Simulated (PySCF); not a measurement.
# Atomic calculation, with input and output: Au

System: Au, configuration 1s2 2s2 2p6 3s2 3p6 3d10 4s2 4p6 4d10 4f14 5s2 5p6 5d10 6s1, multiplicity 2.
Method: unrestricted PBE, jorge-DZP-DKH, spin-free X2C-1e, Gaussian nucleus (PySCF).

Input:
```python
from pyscf import gto, scf, dft, mp, cc
import basis_set_exchange as bse
mol = gto.M(atom="Au 0 0 0", charge=0, spin=1, symmetry="D2h",
            basis=gto.basis.parse(bse.get_basis("jorge-DZP-DKH", elements=["Au"], fmt="nwchem", header=False)),
            nucmod="G")
mf = dft.UKS(mol, xc="PBE").sfx2c1e()
mf.irrep_nelec = {'Ag': (12, 11), 'B1g': (3, 3), 'B2g': (3, 3), 'B3g': (3, 3), 'Au': (1, 1), 'B1u': (6, 6), 'B2u': (6, 6), 'B3u': (6, 6)}
mf.kernel()
```

The script is an equivalent of what the driver set up; the driver started from orbitals of its own, so the log can be shorter than this script's would be, and it computed the properties (radii, ⟨L²⟩, response) afterwards. It held the occupations shell by shell, which the script's counts by irreducible representation don't always enforce.

The run was one of a batch that the task file lists, launched with:
```bash
OMP_NUM_THREADS=1 python <driver script> TASK.json OUT
```

Output (extracts):
```
damping factor = 0
level_shift factor = 0
DIIS = <class 'pyscf.scf.diis.CDIIS'>
diis_start_cycle = 1
diis_space = 10
diis_damp = 0
SCF conv_tol = 1e-09
SCF conv_tol_grad = None
number electrons alpha = 40  beta = 39
XC functionals = PBE
    J. P. Perdew, K. Burke, and M. Ernzerhof.,  Phys. Rev. Lett. 77, 3865 (1996)
    J. P. Perdew, K. Burke, and M. Ernzerhof.,  Phys. Rev. Lett. 78, 1396 (1997)
    J. P. Perdew, K. Burke, and M. Ernzerhof.,  Phys. Rev. Lett. 77, 3865 (1996)
    J. P. Perdew, K. Burke, and M. Ernzerhof.,  Phys. Rev. Lett. 78, 1396 (1997)
cycle= 1 E= -18981.2283857313  delta_E= -0.0201  |g|= 0.0953  |ddm|= 0.501
cycle= 2 E= -18981.2282930965  delta_E= 9.26e-05  |g|= 0.088  |ddm|= 0.154
cycle= 3 E= -18981.2300155021  delta_E= -0.00172  |g|= 0.00509  |ddm|= 0.0842
cycle= 4 E= -18981.2300228218  delta_E= -7.32e-06  |g|= 0.000341  |ddm|= 0.00621
cycle= 5 E= -18981.2300228579  delta_E= -3.6e-08  |g|= 2.45e-06  |ddm|= 0.00047
cycle= 6 E= -18981.2300228579  delta_E= -1.82e-11  |g|= 1.87e-07  |ddm|= 5.79e-06
converged SCF energy = -18981.2300228579  <S^2> = 0.75046841  2S+1 = 2.0004684
```

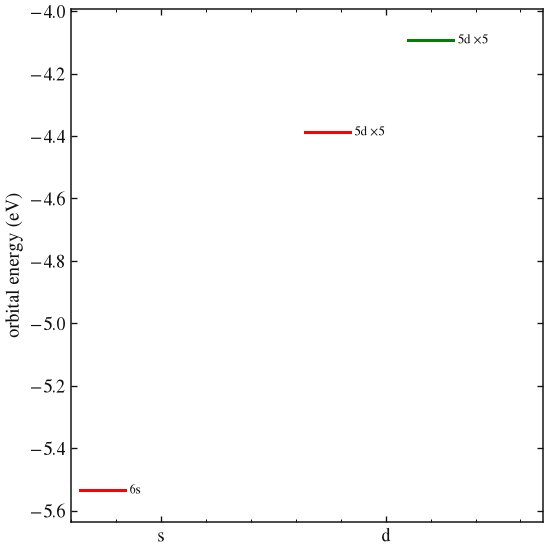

Fig. 1: Orbital energies of the mean field, from the top down to −5.54 eV, by angular momentum, α spin at the left of each column and β at the right; ×n counts the orbitals under one label. Empty levels that the record names by l alone aren't drawn. The highest filled orbital is 5d β at −4.09 eV, the lowest empty one s β at −4.66 eV.

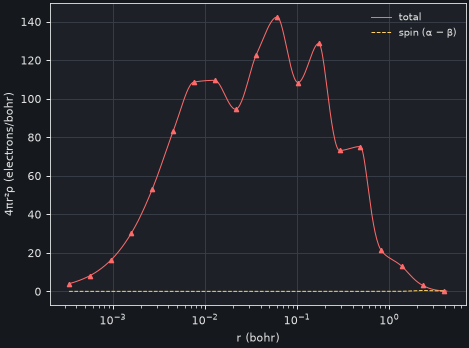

Fig. 2: Spherically averaged radial density 4πr²ρ of the mean field and its spin part; markers are the stored points, which are sparse, and the line is a monotone interpolation between them. The largest stored value is 142 electrons/bohr at r = 0.061 bohr. Root-mean-square radii of the shells: 4d 0.507, 4f 0.535, 5s 0.980, 5p 1.15, 5d 1.71, 6s 3.09 bohr.

Results in brief:

```tsv
quantity	value
outcome	converged
total energy	−18981.2300 hartree
⟨S²⟩	0.750
SCF iterations	6
hardware	1 thread of Arm Neoverse V1, 23 GiB of memory available, shared host
wall time	3 s
```

Notes:

The driver held the occupations shell by shell, and empty s levels lie below the filled 5d. The script shown fixes the counts by irreducible representation only, so by itself it can fall to another configuration. Radii and densities are those of the two-component orbitals, without the picture-change correction, so the innermost s shells come out slightly too small (about 1 % for 1s near Z = 40, more for heavier atoms).
